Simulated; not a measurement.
# C6H4F2 (1,2-difluorobenzene) at 6 levels

We compute a comparison of 6 runs (HF/3-21G, BLYP/6-31G*, PBE/6-31G*, SVWN5/6-31G*, MP2/6-31G*, CCSD/6-31G*) of C6H4F2 (1,2-difluorobenzene). 

Program for the calculation: unnamed code.

44 further runs of the same task are left out: 44 set aside as unsound or not needed. Runs told in other sessions of the task aren't counted.

## Step 1: The structure to begin with

C6H4F2 has 12 atoms, charge 0, and is taken as a singlet. As SMILES, `Fc1ccccc1F`. One bond was lengthened or shortened from a relaxed shape.

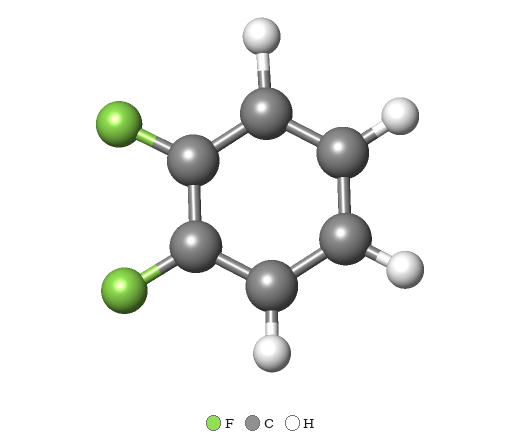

The structure, seen from a chosen angle (fluorine green, carbon grey, hydrogen white).

## Step 2: The energy at HF/3-21G (run 1)

run.yaml reads:

```yaml
crystal:
  periodic: [false, false, false]
  atoms:
    - {symbol: F, position_ang: [0.419402, -1.331528, 2.184314]}
    - {symbol: C, position_ang: [0.170812, -0.680338, 1.049234]}
    - {symbol: C, position_ang: [0.848742, 0.482572, 0.747994]}
    - {symbol: C, position_ang: [0.572292, 1.142892, -0.440666]}
    - {symbol: C, position_ang: [-0.376478, 0.637102, -1.315496]}
    - {symbol: C, position_ang: [-1.056138, -0.533028, -1.008586]}
    - {symbol: C, position_ang: [-0.778198, -1.186368, 0.174034]}
    - {symbol: F, position_ang: [-1.417978, -2.311138, 0.489994]}
    - {symbol: H, position_ang: [1.695040, 0.909930, 1.555870]}
    - {symbol: H, position_ang: [1.102962, 2.056122, -0.679846]}
    - {symbol: H, position_ang: [-0.592508, 1.152172, -2.243316]}
    - {symbol: H, position_ang: [-1.802328, -0.951608, -1.672776]}
basis:
  gaussian:
    orbitals: 3-21G.json
hamiltonian:
  xc: hf
accuracy: high
output: {orbitals: {seedname: orbitals}}
```

The basis set 3-21G is read from a file made from the Basis Set Exchange's data (not shown).

Command:

```sh
dft run run.yaml --threads 1 --pin off --max-ram 3480MiB --events-out events.jsonl --progress --plain --runs-dir runs
```

The log of the run:

```text
Warning: RAYON_NUM_THREADS=1 ignored (pool sized by the plan → 1); use --threads N
Functional definition: HF
  name "HF"
  exchange = exact_x
  correlation = 0
1905 factors; integrals over basis functions are off by at most 2.5e-8 eV
mean field evaluation 1: about -11589.3290 eV, gradient 3.3e1 eV
mean field evaluation 2: about -11590.0195 eV, gradient 3.4e1 eV
mean field evaluation 4: about -11593.0949 eV, gradient 4.2e0 eV
mean field evaluation 8: about -11593.1574 eV, gradient 2.6e-1 eV
mean field evaluation 16: about -11593.1578 eV, gradient 1.8e-8 eV
mean field -11593.15776403 eV, -426.0406897036 hartree, gradient 2.9e-8 eV, S^2 0.000000; 0 other end points of the search recorded, 0 dependent functions left out
reference -11593.15776403 eV, -426.0406897036 hartree; 29, 29 occupied and 51, 51 virtual orbitals, 1905 factors
Total energy: -11593.15776403 eV, -426.0406897036 hartree
```

Run time: 1.3 s. Hardware: 1 thread of Intel Xeon 6975P-C (Granite Rapids), shared host; peak memory 0.24 GiB.

## Step 3: The energy at BLYP/6-31G(d) (spherical functions) (run 2)

molecule.yaml reads:

```yaml
crystal:
  periodic: [false, false, false]
  atoms:
    - {symbol: F, position_ang: [0.419402, -1.331528, 2.184314]}
    - {symbol: C, position_ang: [0.170812, -0.680338, 1.049234]}
    - {symbol: C, position_ang: [0.848742, 0.482572, 0.747994]}
    - {symbol: C, position_ang: [0.572292, 1.142892, -0.440666]}
    - {symbol: C, position_ang: [-0.376478, 0.637102, -1.315496]}
    - {symbol: C, position_ang: [-1.056138, -0.533028, -1.008586]}
    - {symbol: C, position_ang: [-0.778198, -1.186368, 0.174034]}
    - {symbol: F, position_ang: [-1.417978, -2.311138, 0.489994]}
    - {symbol: H, position_ang: [1.695040, 0.909930, 1.555870]}
    - {symbol: H, position_ang: [1.102962, 2.056122, -0.679846]}
    - {symbol: H, position_ang: [-0.592508, 1.152172, -2.243316]}
    - {symbol: H, position_ang: [-1.802328, -0.951608, -1.672776]}
basis:
  gaussian:
    orbitals: 6-31G_st_-spherical.json
accuracy: high
output: {orbitals: {seedname: orbitals}}
hamiltonian:
  xc: {name: BLYP}
```

The basis set 6-31G* is read from a file made from the Basis Set Exchange's data (not shown).

Command:

```sh
dft run molecule.yaml --threads 1 --pin off --max-ram 3480MiB --events-out events.jsonl --progress --plain --runs-dir runs
```

The log of the run:

```text
Warning: RAYON_NUM_THREADS=1 ignored (pool sized by the plan → 1); use --threads N
Functional definition: BLYP
  name "BLYP"
  parameter beta = 0.0042
  parameter a = 0.04918
  parameter b = 0.132
  parameter c = 0.2533
  parameter d = 0.349
  exchange = b88_x(beta = beta)
  correlation = lyp_c(a = a, b = b, c = c, d = d)
2911 factors; integrals over basis functions are off by at most 1.3e-8 eV
mean field evaluation 1: about -11707.1468 eV, gradient 6.0e1 eV
mean field evaluation 2: about -11693.0825 eV, gradient 9.2e1 eV
mean field evaluation 4: about -11716.3133 eV, gradient 6.9e0 eV
mean field evaluation 8: about -11716.4229 eV, gradient 1.8e-1 eV
mean field evaluation 16: about -11716.4230 eV, gradient 7.2e-5 eV
mean field -11716.42295040 eV, -430.5706017504 hartree, gradient 4.9e-8 eV, S^2 0.000000; 0 other end points of the search recorded, 0 dependent functions left out
reference -11716.42299952 eV, -430.5706035556 hartree; 29, 29 occupied and 91, 91 virtual orbitals, 2911 factors
Total energy: -11716.42299952 eV, -430.5706035556 hartree
```

It took 7.8 s on 1 thread of Intel Xeon 6975P-C (Granite Rapids), shared host; peak memory 0.43 GiB.

Run 3 isn't shown in full; the table further down has it.

## Step 4: The energy at SVWN5/6-31G(d) (spherical functions) (run 4)

input.yaml reads:

```yaml
crystal:
  periodic: [false, false, false]
  atoms:
    - {symbol: F, position_ang: [0.419402, -1.331528, 2.184314]}
    - {symbol: C, position_ang: [0.170812, -0.680338, 1.049234]}
    - {symbol: C, position_ang: [0.848742, 0.482572, 0.747994]}
    - {symbol: C, position_ang: [0.572292, 1.142892, -0.440666]}
    - {symbol: C, position_ang: [-0.376478, 0.637102, -1.315496]}
    - {symbol: C, position_ang: [-1.056138, -0.533028, -1.008586]}
    - {symbol: C, position_ang: [-0.778198, -1.186368, 0.174034]}
    - {symbol: F, position_ang: [-1.417978, -2.311138, 0.489994]}
    - {symbol: H, position_ang: [1.695040, 0.909930, 1.555870]}
    - {symbol: H, position_ang: [1.102962, 2.056122, -0.679846]}
    - {symbol: H, position_ang: [-0.592508, 1.152172, -2.243316]}
    - {symbol: H, position_ang: [-1.802328, -0.951608, -1.672776]}
basis:
  gaussian:
    orbitals: 6-31G_st_-spherical.json
hamiltonian:
  xc: {name: SVWN5}
accuracy: high
output: {orbitals: {seedname: orbitals}}
```

The basis set 6-31G* is read from a file made from the Basis Set Exchange's data (not shown).

Command:

```sh
dft run input.yaml --threads 1 --pin off --max-ram 3480MiB --events-out events.jsonl --progress --plain --runs-dir runs
```

The log of the run:

```text
Warning: RAYON_NUM_THREADS=1 ignored (pool sized by the plan → 1); use --threads N
Functional definition: SVWN5
  name "SVWN5"
  exchange = slater_x
  correlation = vwn5_c
2911 factors; integrals over basis functions are off by at most 1.3e-8 eV
mean field evaluation 1: about -11618.4352 eV, gradient 6.0e1 eV
mean field evaluation 2: about -11603.2997 eV, gradient 9.5e1 eV
mean field evaluation 4: about -11627.6191 eV, gradient 7.3e0 eV
mean field evaluation 8: about -11627.7465 eV, gradient 1.7e-1 eV
mean field evaluation 16: about -11627.7466 eV, gradient 6.7e-5 eV
mean field -11627.74660681 eV, -427.3118062307 hartree, gradient 4.7e-8 eV, S^2 0.000000; 0 other end points of the search recorded, 0 dependent functions left out
reference -11627.74660904 eV, -427.3118063126 hartree; 29, 29 occupied and 91, 91 virtual orbitals, 2911 factors
Total energy: -11627.74660904 eV, -427.3118063126 hartree
```

It took 5.7 s on 1 thread of Intel Xeon 6975P-C (Granite Rapids), shared host; peak memory 0.42 GiB.

Run 5 isn't shown in full; the table further down has it.

## Step 5: The energy at CCSD/6-31G(d) (spherical functions) (run 6)

job.yaml reads:

```yaml
crystal:
  periodic: [false, false, false]
  atoms:
    - {symbol: F, position_ang: [0.419402, -1.331528, 2.184314]}
    - {symbol: C, position_ang: [0.170812, -0.680338, 1.049234]}
    - {symbol: C, position_ang: [0.848742, 0.482572, 0.747994]}
    - {symbol: C, position_ang: [0.572292, 1.142892, -0.440666]}
    - {symbol: C, position_ang: [-0.376478, 0.637102, -1.315496]}
    - {symbol: C, position_ang: [-1.056138, -0.533028, -1.008586]}
    - {symbol: C, position_ang: [-0.778198, -1.186368, 0.174034]}
    - {symbol: F, position_ang: [-1.417978, -2.311138, 0.489994]}
    - {symbol: H, position_ang: [1.695040, 0.909930, 1.555870]}
    - {symbol: H, position_ang: [1.102962, 2.056122, -0.679846]}
    - {symbol: H, position_ang: [-0.592508, 1.152172, -2.243316]}
    - {symbol: H, position_ang: [-1.802328, -0.951608, -1.672776]}
basis:
  gaussian: {orbitals: 6-31G_st_-spherical.json}
correlation: {method: ccsd, frozen_orbitals: {C: 1, F: 1, H: 0}}
accuracy: high
scf: {omitted_lower_state_checks: [cluster_reference, increment]}
```

The basis set 6-31G* is read from a file made from the Basis Set Exchange's data (not shown).

Command:

```sh
dft run job.yaml --threads 1 --pin off --max-ram 3480MiB --events-out events.jsonl --progress --plain --runs-dir runs
```

The log of the run (excerpt; [...] marks lines left out):

```text
Warning: RAYON_NUM_THREADS=1 ignored (pool sized by the plan → 1); use --threads N
[... 2 set-up lines as earlier in the session ...]
[...]
2911 factors; integrals over basis functions are off by at most 1.3e-8 eV
[...]
mean field -11656.80473543 eV, -428.3796727611 hartree, gradient 8.5e-8 eV, S^2 0.000000; 0 other end points of the search recorded, 0 dependent functions left out; unrestricted orbitals would lower it
8 core orbitals not correlated: weight in the atoms' cores, before any rotation towards them, 1.000 or more for the frozen orbitals, at most 0.000 for the correlated occupied ones
reference -11656.80473543 eV, -428.3796727611 hartree; 21, 21 occupied and 91, 91 virtual orbitals, 2911 factors
second order -29.42768649 eV of doubles, -0.00000000 eV of singles
cycle   1  -29.30528869 eV  change    1.2e-1 eV  update   1.4e-1
[...]
cycle  23  -30.30740673 eV  change    1.3e-9 eV  update  6.2e-10
Total energy: -11687.11214217 eV, -429.4934494155 hartree
Checks for a lower state left out: cluster_reference, increment
```

It took 44 s on 1 thread of Intel Xeon 6975P-C (Granite Rapids), shared host; peak memory 1.4 GiB.

## Step 6: All runs side by side

| run | level | frozen core orbitals | energy (Eh) | HOMO energy (eV) | LUMO energy (eV) | HOMO–LUMO gap (eV) | wall time |
| --- | --- | --- | --- | --- | --- | --- | --- |
| 1 | HF/3-21G | – | -426.040690 | -9.59 | 3.38 | 12.96 | 1.3 s |
| 2 | BLYP/6-31G* (spherical functions) | – | -430.570604 | -5.55 | -0.76 | 4.79 | 7.8 s |
| 3 | PBE/6-31G* (spherical functions) | – | -430.209385 | -5.77 | -0.97 | 4.80 | 7.5 s |
| 4 | SVWN5/6-31G* (spherical functions) | – | -427.311806 | -5.95 | -1.18 | 4.77 | 5.7 s |
| 5 | MP2/6-31G* (spherical functions) | 8 | -429.461120 | – | – | – | 6.3 s |
| 6 | CCSD/6-31G* (spherical functions) | 8 | -429.493449 | – | – | – | 44 s |

## Step 7: What came out

| quantity | value |
| --- | --- |
| run 6: total energy | -429.49345 Eh |
| run 6: correlation energy (8 core orbitals frozen) | -1113.8 mEh |
| run 6: T1 diagnostic | 0.012 |

In words: Over runs 1, 2, 3, 4 the HOMO–LUMO gap runs from 4.77 eV (SVWN5/6-31G*) to 12.96 eV (HF/3-21G). The two ends differ in method and basis. Totals of different functionals can't be ranked against each other. In runs 5, 6 the log says that unrestricted orbitals would lower the reference, so the values rest on an unstable closed-shell determinant (other closed-shell runs at this shape may share the fault). All runs together took 73 s, the longest 44 s.
